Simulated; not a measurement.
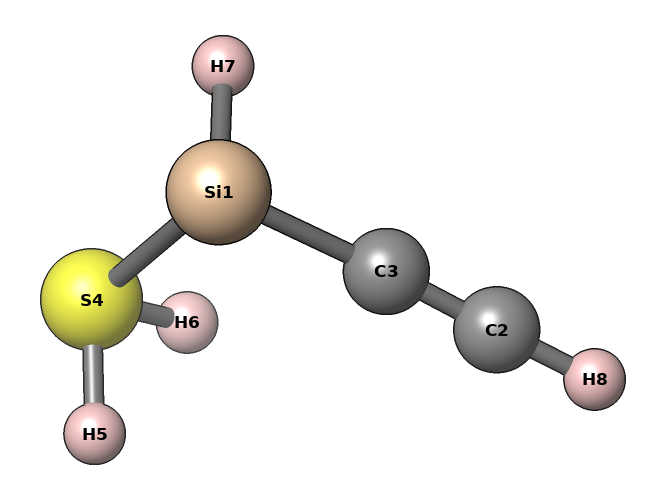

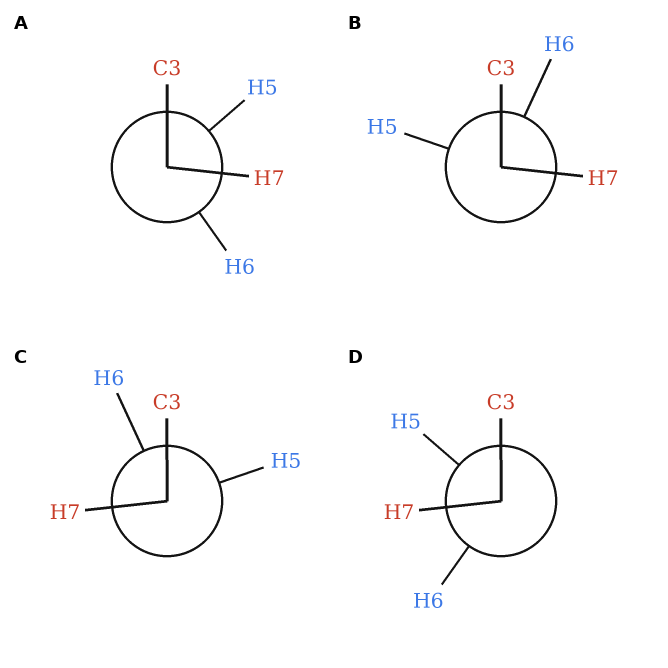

Atoms fade into the background with distance from the viewer. Bonds that would overlap in a projection are set slightly apart. Computed geometry: PBE0-D4/def2-TZVP optimisation. No frequency run is at hand to confirm it as a minimum.

**Which Newman projection shows the view along Si1–S4, with Si1 in front?**

C. The torsion angle C3–Si1–S4–H5 is 71°, synclinal (gauche).

The PBE0-D4/def2-TZVP run behind this (8 atoms in its input) took 24 s of wall time on 2 threads of Intel Xeon 6975P-C. The host was shared, so the time is rough. The program was a development build.
